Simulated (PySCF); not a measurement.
**C₄H₁₂Al₂F₂ ((Me2Al-mu-F)2): density, localisation and related maps**

Input

```
{"job": {"kind": "nmr", "xc": "PBE0", "basis": {"default": "pcSseg-1", "Al": "pcSseg-2"}}, "charge": 0, "multiplicity": 1}
Al     0.324212     1.346382    -0.305787
C     -0.254123     1.989325    -2.046318
C      1.304211     2.291315     1.081926
F     -1.038524     0.365238     0.476958
Al    -0.345970    -1.344254     0.310437
C     -1.334372    -2.305314    -1.060110
C      0.256947    -1.971678     2.048529
F      1.011931    -0.364589    -0.483581
H     -0.889657     1.253171    -2.564987
H     -0.831142     2.925490    -1.965416
H      0.605954     2.201301    -2.703646
H      1.461494     1.660690     1.972159
H      2.297563     2.617114     0.730483
H      0.770147     3.198398     1.410914
H     -1.420714    -1.717578    -1.988650
H     -2.358097    -2.545946    -0.727399
H     -0.850440    -3.261768    -1.318891
H      0.684673    -1.156039     2.653917
H      1.034018    -2.748100     1.947946
H     -0.565694    -2.419007     2.630846
```

Command:

```sh
OMP_NUM_THREADS=2 python probes_run.py task.json out
```

Geometry: PBE0-D3(BJ)/def2-SVP.

Method: PySCF 2.14.0, PBE0/pcSseg-1 Al:pcSseg-2, SCF density, gas phase, non-relativistic.

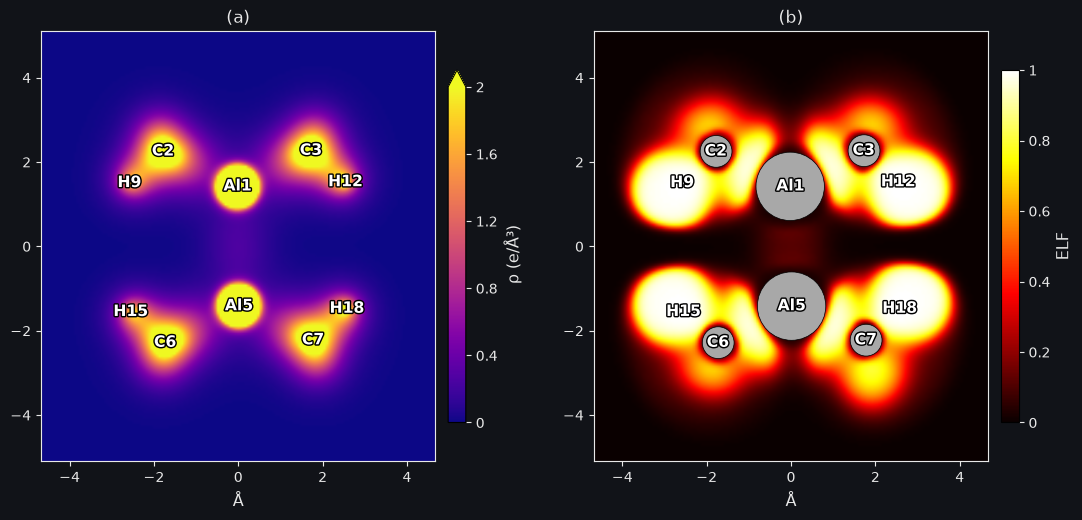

Figure 1. (a) electron density; (b) ELF on the plane of atoms Al1, C3 and H12. Grey discs cover the atomic cores in the ELF map.

**Interpret the plot.**

The section cuts through Al, C and H sites. C–Al (1.94 Å): ρ is about 0.77 e/Å³ halfway; the ELF peaks at about 0.95 between the atoms; a polar covalent bond. C–H (1.10 Å): the density is about 1.9 e/Å³ at the midpoint; the ELF climbs to about 1 towards the hydrogen, as it does in any bond to H (an ordinary covalent bond to hydrogen).

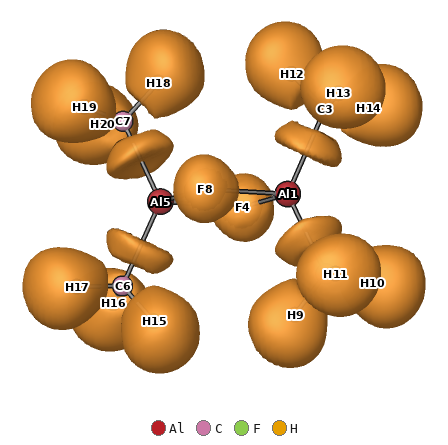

Figure 2. Isosurface of the electron localisation function at 0.8 (orange), seen at a tilt. Only the valence region is drawn (cores and ρ < 0.01 e/Å³ removed).

**Where are the electrons localised?**

At this value the surface marks out four regions between bonded Al–C atoms (shared pairs), twelve regions around hydrogen nuclei and two regions wrapped around F (the valence shell of each). Profiles from the grid: Al–F (1.85 Å): the ELF peaks at about 0.85 in the valence shell of F, 0.5 Å from its nucleus, and is about 0.35 at the midpoint.

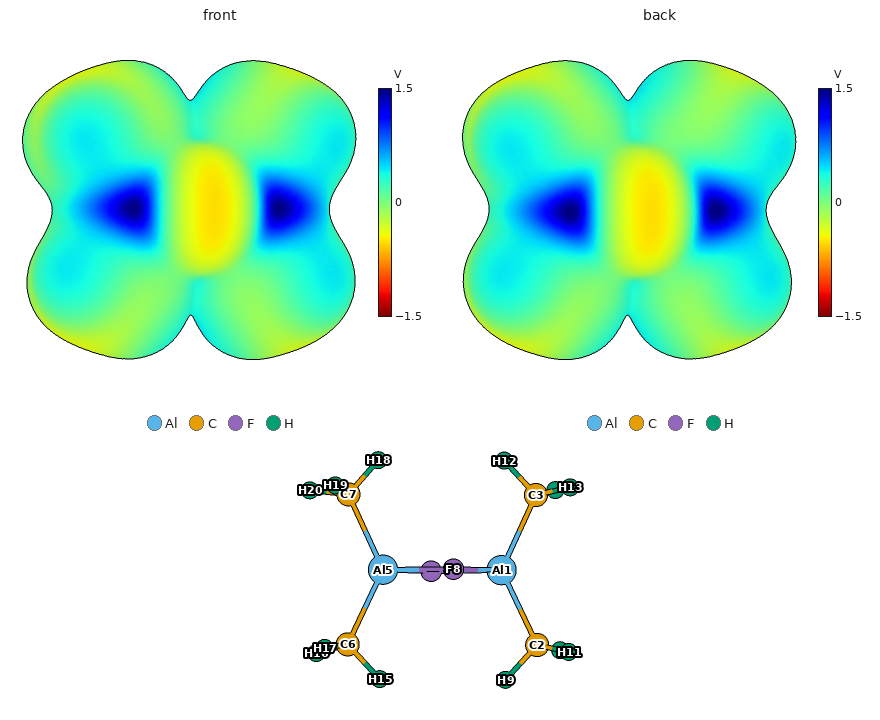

Figure 3. The electrostatic potential painted on the density surface at 0.001 e/bohr³, seen from the front and from behind; red is negative and blue positive. The bare structure is drawn below in the same view.

**Where is the surface potential most negative and most positive?**

The most negative region (about −0.5 V) lies over F4 and F8, the most positive (about +1.4 V) over Al1 and Al5.

**How polar is the molecule by this calculation?**

Its dipole moment is zero.

Run time: the PBE0/pcSseg-1 Al:pcSseg-2 NMR shielding run behind this (20 atoms in its input) took 34 s of wall time on 2 threads of Intel Xeon 6975P-C, with a peak memory of 2.1 GiB. The host was shared with other jobs.
